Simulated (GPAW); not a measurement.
# BP: electron bands

A single layer of BP with a hexagonal cell, flat, a = 3.216 Å in the plane. These bands were computed with PBE in GPAW (a plane-wave cutoff of 600 eV). Dots are the computed points. Zero is the top of the valence band.

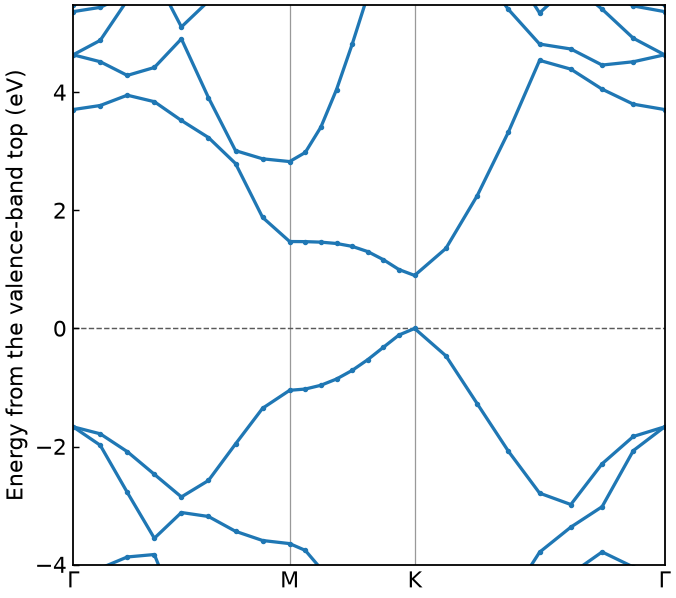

## Read from the plot

1. Where on the path does the valence band peak?
2. Where does the lowest empty state lie?
3. Is the gap on this path direct, and how large is it?

## Answers

1. At K.
2. At K.
3. Direct, 0.90 eV.

PBE as a rule gives too small a gap, so the measured one is probably larger.

Measured cost of this study's runs, whether or not they are used above (GPAW, PBE, BP, 2 atoms, cutoff 600 eV), all on 8 MPI ranks of AMD EPYC 7R43 (Zen 3), shared host:

| run | k-mesh | wall time |
| --- | --- | --- |
| SCF | 12×12×1 | 8.7 s |
| bands | – | 7.2 s |

Each time is that of one step. Some steps read the files of earlier runs, which need not all be listed here.
